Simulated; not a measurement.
C2H5ClMg (SMILES C[CH2][Mg][Cl])

Input

```
crystal:
  periodic: [false, false, false]
  atoms:
    - {symbol: C, position_ang: [-0.560490, 1.033830, 0.289158]}
    - {symbol: C, position_ang: [0.204645, -0.258870, 0.578314]}
    - {symbol: Mg, position_ang: [0.724786, -1.415349, -1.077286]}
    - {symbol: Cl, position_ang: [1.271639, -2.627851, -2.823857]}
    - {symbol: H, position_ang: [-1.511082, 0.845127, -0.218395]}
    - {symbol: H, position_ang: [-0.797855, 1.587848, 1.204889]}
    - {symbol: H, position_ang: [0.008218, 1.714941, -0.350776]}
    - {symbol: H, position_ang: [1.127664, -0.031534, 1.125393]}
    - {symbol: H, position_ang: [-0.379024, -0.894241, 1.255462]}
basis:
  gaussian: {orbitals: def2-TZVPP}
hamiltonian: {xc: pbe0, dispersion: d4}
output: {orbitals: {seedname: orbitals}}
```

Run with:

```sh
dft run in.yaml --threads 4 --pin off --events-out ev --progress --plain --max-ram 10444MiB
```

Geometry: PBE0-D4/def2-TZVP.

The calculation used RKS PBE0-D4/def2-TZVPP.

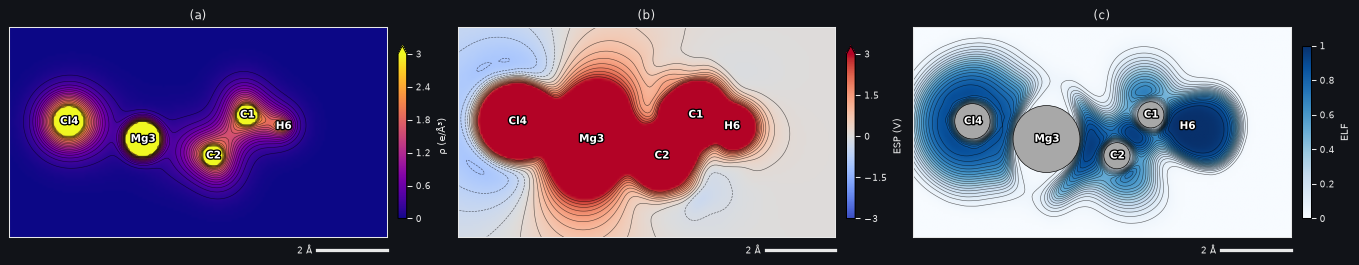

Figure 1. (a) electron density; (b) electrostatic potential; (c) electron localisation function on the plane of atoms C1, C2 and Mg3. Grey discs cover the atomic cores in the ELF map.

Q: Interpret the plot.

A: The section cuts through C, Mg, Cl and H sites.
C–C (1.53 Å): ρ is about 1.6 e/Å³ halfway; the ELF peaks at about 0.95 between the atoms; a shared electron pair.
C–Mg (2.09 Å): the density is about 0.49 e/Å³ at the midpoint; the ELF peaks at about 0.95 in the valence shell of C, 0.8 Å from its nucleus, and is about 0.75 at the midpoint.
Mg–Cl (2.20 Å): the density is about 0.55 e/Å³ at the midpoint; the ELF peaks at about 0.85 in the valence shell of Cl, 0.9 Å from its nucleus, and falls to about 0.05 next to Mg (an ionic contact with no shared pair).
C–H (1.10 Å): ρ at the midpoint is about 2 e/Å³; the ELF climbs to about 1 towards the hydrogen, as it does in any bond to H: an ordinary covalent bond to hydrogen.
In this plane, outside the dense part of the molecule, the potential is most negative (−1.0 V) near Cl4.

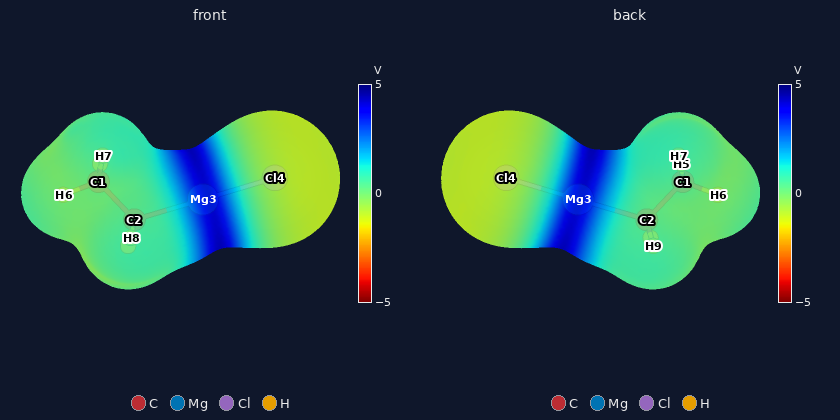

Figure 2. The molecular electrostatic potential painted on the density surface at 0.002 e/bohr³, seen from the front and from behind; the colour scale runs from red (negative) to blue (positive).

Q: Which sites attract a positive test charge, and which a negative one?

A: A positive charge is drawn to the negative regions and a negative charge to the positive ones. The most negative region (about −1.0 V) lies over Cl4, the most positive (about +4.3 V) over Mg3.

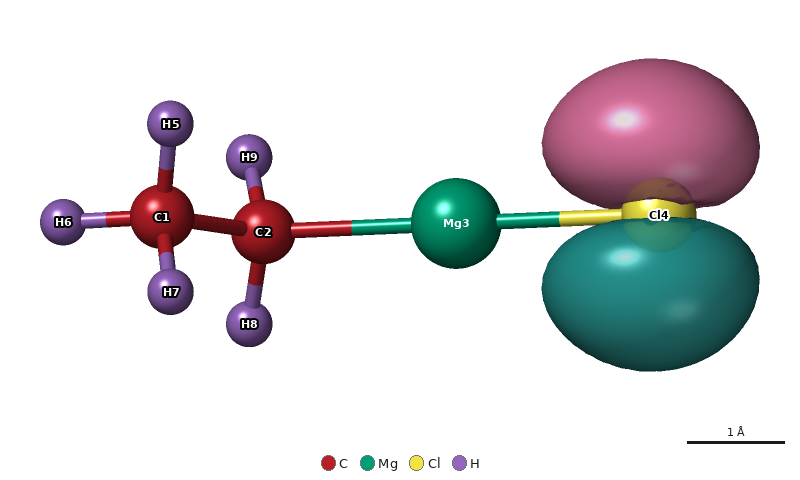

Figure 3. The HOMO−1 at ±0.15 Å⁻³ᐟ² (teal and pink are the two phases), seen from one side.

Q: Where does this orbital lie, and at what energy?

A: By Hirshfeld shares it lies mainly on Cl4 (about 90 %); largely a lone pair of Cl4. Its energy is −8.49 eV.

The PBE0-D4/def2-TZVPP single point behind this (9 atoms in its input) took 1.8 s of wall time on 4 threads of Arm Neoverse V2. The host was shared with other jobs. The program was a development build.
